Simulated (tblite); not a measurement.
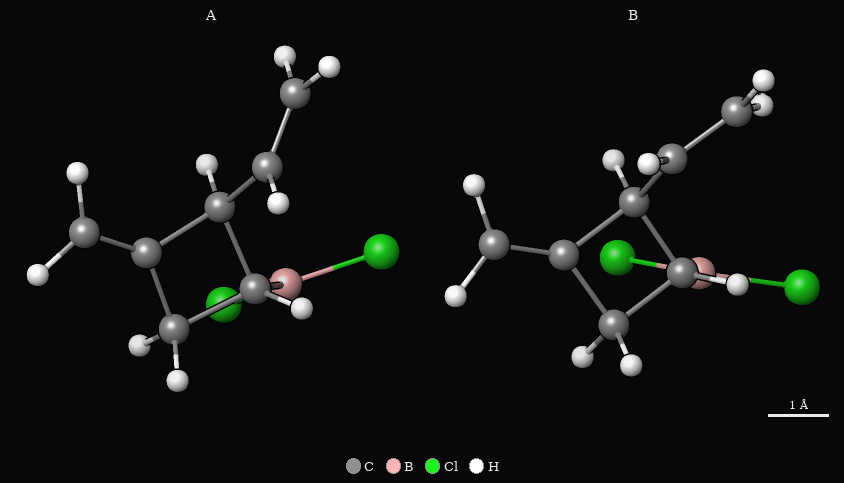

Two geometries of C₇H₉BCl₂, drawn at one scale. One is the start of a relaxation, the other its converged end. Style: ball-and-stick. Shown from a free direction.

The calculation used tblite 0.8.0, GFN2-xTB geometry optimisation, gas phase. 

Which of the two is the end point?

Answer. Structure A is the relaxed one. An H atom moves most after the best rigid fit: 1.25 Å. Largest moves by element: H 1.25 Å, Cl 0.92 Å, C 0.45 Å, B 0.24 Å. Near-neighbour distances that change, for instance: B–Cl 1.853 → 1.719 Å, C–C 1.511 → 1.579 Å, C–C 1.500 → 1.547 Å, C–C 1.350 → 1.321 Å. Bond angles that change, for instance: C–C–C 85.4° → 93.2°, C–C–H 121.0° → 115.1°, C–C–B 114.8° → 120.5°. Groups turn about C–C by about 50°, B–C by about 40°. After 134 geometry steps the energy has fallen by 16.6 kcal/mol.

Run time: the GFN2-xTB geometry optimisation behind this (19 atoms in its input) took 2.5 s of wall time on one thread of Arm Neoverse N1, with a peak memory of 0.18 GiB. The host was shared with other jobs.
